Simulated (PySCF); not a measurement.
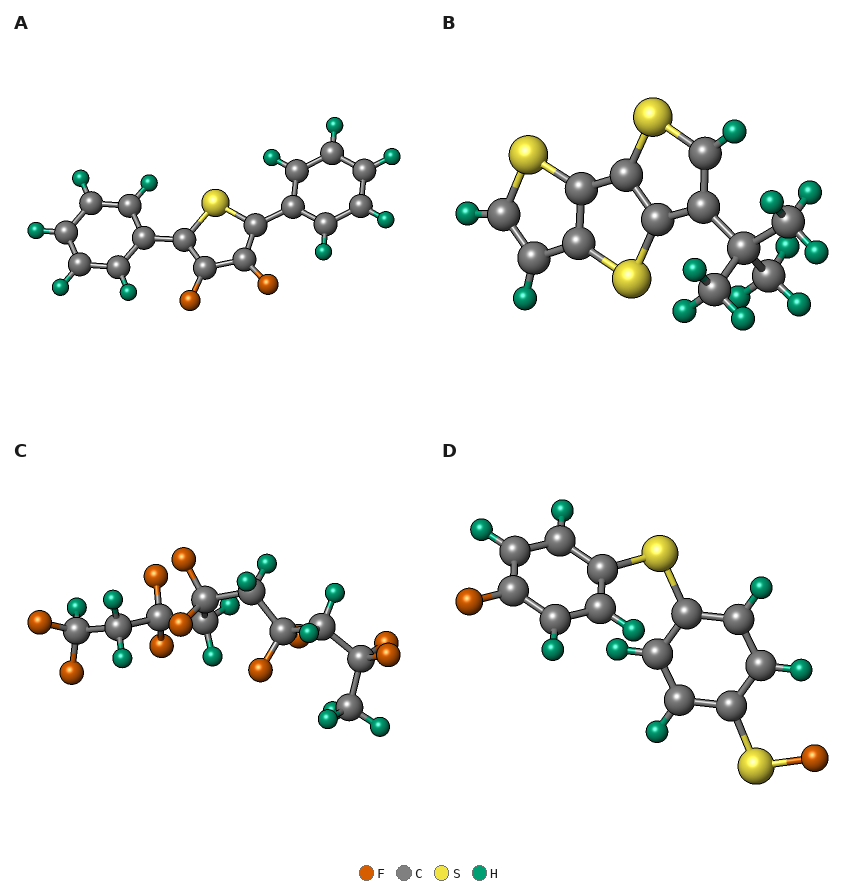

(Drawn from a calculation with PySCF.)

Question: Match each picture to its SMILES.
(1) Fc1c(-c2ccccc2)sc(-c2ccccc2)c1F
(2) CC(C)(C)c1csc2c1sc1ccsc12
(3) FSc1ccc(Sc2ccc(F)cc2)cc1
(4) CC(F)(F)CC(F)(F)CC(F)(F)CC(F)(F)CC(F)F

Answer: A is (1), B is (2), C is (4), D is (3).

Time and hardware: 4 timed runs behind this (inputs of 24 to 32 atoms) took 48 s to 1.9 min of wall time each, on one thread of Arm Neoverse N1 or Arm Neoverse V1. The hosts were shared with other jobs, which can slow a run.
